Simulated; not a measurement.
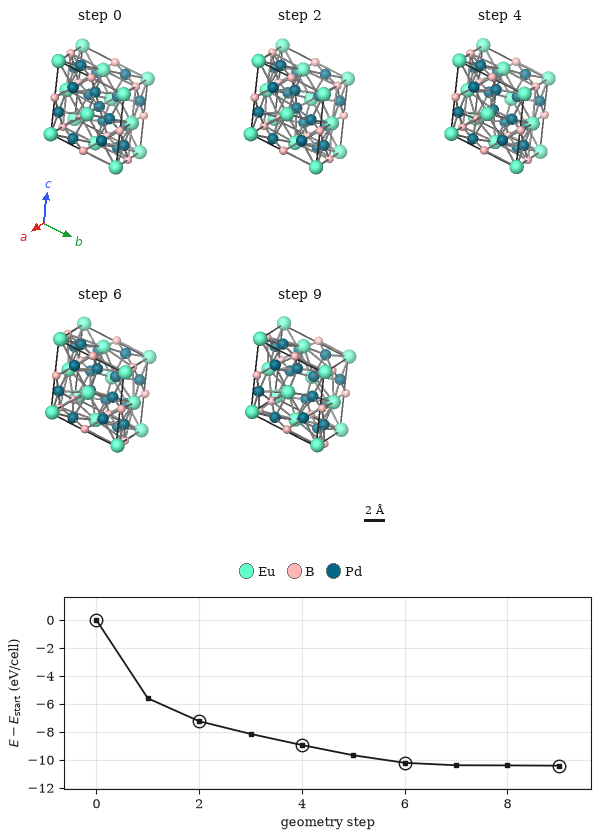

Frames of a relaxation of a defect cell of composition EuBPd3, marked on the history of the run. A ball-and-stick model of the cell of the calculation (origin shifted), seen slightly off an axis.

Atoms near the defect were shaken at random by about 0.03 Å in each direction, so part of the fall in energy undoes that.

The calculation used an electronic-structure code, DFT PBE, scalar-relativistic, plane waves, PAW. Set-up: plane-wave cutoff 420 eV; k-point mesh 4 × 4 × 4; occupations gaussian; smearing width 0.05 eV; mesh shifted by (0.5, 0.5, 0.5); collinear spin; atoms relaxed in a fixed cell; force threshold 0.03 eV/Å; at most 40 steps.

### What happens along the run?

The run was cut off at its time limit before the relaxation converged, so the last structure is only a point on the way. The atom that moves furthest is a Pd atom (1.25 Å along [0 −1 −1]). Largest moves by element: Pd 1.25 Å, B 1.16 Å, Eu 0.28 Å. The cell stays as it was. Among the contacts that change: Pd–Pd 2.161 → 3.035 Å, Eu–Pd 3.813 → 3.031 Å, Eu–Pd 3.799 → 3.022 Å, Eu–Pd 3.782 → 3.037 Å. New bonds form, among them: B–B (2.21 → 1.67 Å), Eu–Pd (3.78 → 3.04 Å). Bonds break, among them: Pd–Pd (2.16 → 3.03 Å). Bond angles that change, for instance: Eu–B–Eu 178.6° → 132.1°, Eu–B–Eu 177.8° → 132.0°, Eu–Pd–Eu 109.0° → 150.1°. After 9 geometry steps the energy has fallen by 10.410 eV per cell of the calculation. The largest force component goes from 9.1 to 0.12 eV/Å. The run took 42 min on 8 threads of Arm Neoverse V1 (shared host), peak memory 4.4 GiB. From step 0 to 2: a Pd atom moves most (0.32 Å), energy −7.233 eV per cell of the calculation. From step 2 to 4: a Pd atom moves most (0.40 Å), energy −1.702 eV per cell of the calculation. From step 4 to 6: B and Pd atoms move most (0.35 Å), energy −1.270 eV per cell of the calculation. From step 6 to 9: a B atom moves most (0.37 Å), energy −0.204 eV per cell of the calculation.

Limits of the set-up: the periodic images lie only 7.6 Å apart, so the values are limited by the cell's size; 4f states are treated without a Hubbard U.
